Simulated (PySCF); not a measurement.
**Run report: C2H4S, NMR shielding calculation**

C2H4S, SMILES C=CS, computed with GIAO KT2/pcSseg-1 NMR shielding, non-relativistic, gas phase (PySCF 2.14.0).

The geometry comes from this level: GFN2-xTB, MD frame at 3900 fs, 300 K. Figures and captions count atoms from 1; the log counts them from 0 in places.

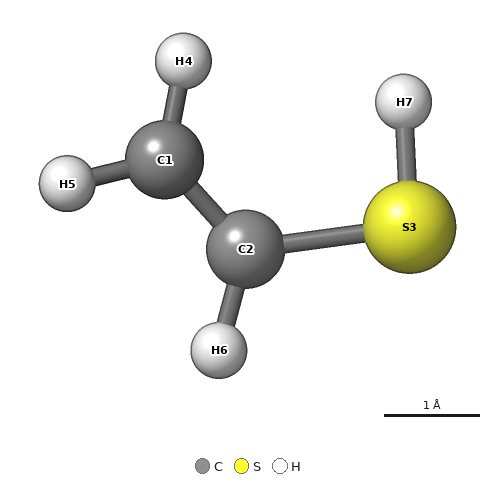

*The structure (ball-and-stick view, seen on its broad side; atoms are numbered from 1 in the order of the input).*

Bond lengths as drawn: C–C 1.30 Å, C–H 1.06 to 1.10 Å, C–S 1.74 Å and H–S 1.33 Å.

### Input file
```
{"job": {"kind": "nmr", "xc": "KT2", "basis": "pcSseg-1", "pop": false}, "charge": 0, "multiplicity": 1}
C      1.509607    -1.059527    -2.803143
C      2.182058    -1.757166    -1.934597
S      2.475579    -3.464990    -2.097573
H      0.797228    -1.458860    -3.479224
H      1.511042     0.000973    -2.729212
H      2.839933    -1.284825    -1.186599
H      1.439008    -3.680966    -2.900091
```

The first line tells a small driver script what to run in PySCF; the rest is the geometry in Å.

Hardware: 1 CPU thread, shared host.

Run as:
```bash
OMP_NUM_THREADS=1 python <driver script> task.json out
```

### What the program printed
```
coarse grid: 6280 points
cycle   1  E = -481.1718593356  dE =  2.732e-01  |g| = 3.828e-01  |ddm| = 2.405e+00
cycle   2  E = -481.1302546573  dE =  4.160e-02  |g| = 5.257e-01  |ddm| = 8.620e-01
cycle   3  E = -481.2065512430  dE = -7.630e-02  |g| = 1.256e-01  |ddm| = 6.213e-01
cycle   4  E = -481.2114948183  dE = -4.944e-03  |g| = 2.564e-02  |ddm| = 1.679e-01
cycle   5  E = -481.2116189639  dE = -1.241e-04  |g| = 1.497e-02  |ddm| = 3.731e-02
cycle   6  E = -481.2116794419  dE = -6.048e-05  |g| = 2.257e-03  |ddm| = 1.588e-02
cycle   7  E = -481.2116807868  dE = -1.345e-06  |g| = 2.367e-04  |ddm| = 2.732e-03
final grid: 55656 points
cycle   8  E = -481.2424387619  dE = -6.762e-05  |g| = 1.411e-02  |ddm| = 2.450e-02
cycle   9  E = -481.2423501855  dE =  8.858e-05  |g| = 2.147e-02  |ddm| = 3.388e-02
cycle  10  E = -481.2424769214  dE = -1.267e-04  |g| = 2.624e-03  |ddm| = 2.631e-02
cycle  11  E = -481.2424788348  dE = -1.913e-06  |g| = 1.222e-03  |ddm| = 4.366e-03
cycle  12  E = -481.2424792566  dE = -4.219e-07  |g| = 1.817e-04  |ddm| = 1.129e-03
cycle  13  E = -481.2424792664  dE = -9.836e-09  |g| = 2.642e-05  |ddm| = 2.702e-04
cycle  14  E = -481.2424792667  dE = -2.175e-10  |g| = 8.812e-06  |ddm| = 4.901e-05
```

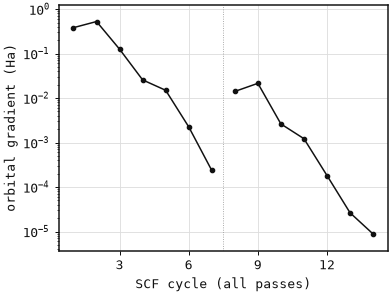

*Convergence of the self-consistent field: orbital gradient against the SCF cycle. The dotted line marks the change from a coarse to the final integration grid.*

The first 7 cycles use a coarse grid, the final grid takes over at cycle 8, and the field converges after 14 cycles in all.

```
converged SCF energy = -481.2424792667

GIAO shielding tensors (ppm)
atom      isotropic    diamagn.    paramagn.     s11        s22        s33       span
  0 C       80.120     259.421    -179.301    -14.443    103.825    150.979    165.422
  1 C       61.561     251.341    -189.779    -36.569     70.277    150.976    187.545
  2 S      512.095    1054.228    -542.132    318.716    431.208    786.362    467.645
  3 H       26.692      32.099      -5.406     24.144     26.001     29.932      5.788
  4 H       27.118      35.297      -8.178     23.453     25.504     32.398      8.945
  5 H       25.531      30.920      -5.389     23.097     25.715     27.783      4.686
  6 H       28.449      28.121       0.329     23.357     27.432     34.559     11.202
```

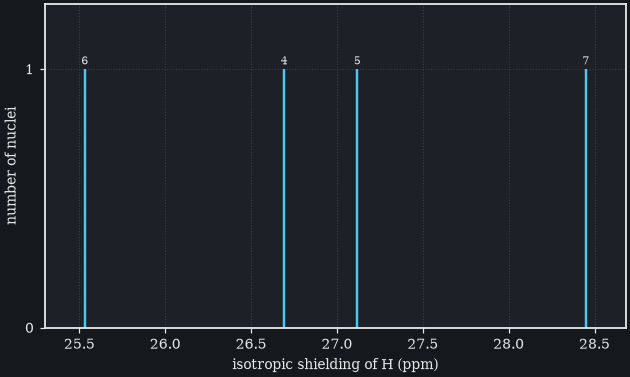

*Isotropic shieldings of the hydrogen nuclei in this fixed geometry, labelled by atom number; shielding grows to the right, so chemical shift grows to the left.*

The least shielded is H6 (25.5 ppm), the most shielded H7 (28.4 ppm).

### Summary

- outcome: converged
- total energy: −481.242479 hartree
- HOMO: −5.45 eV
- LUMO: −1.06 eV
- dipole moment: 0.99 D
- isotropic shielding, C: 61.6 to 80.1 ppm
- isotropic shielding, S: 512.1 ppm
- isotropic shielding, H: 25.5 to 28.4 ppm
- wall time: 5.8 s
- peak memory: 0.33 GiB

Hardware: one thread of Arm Neoverse N1. The machine was shared with other jobs.
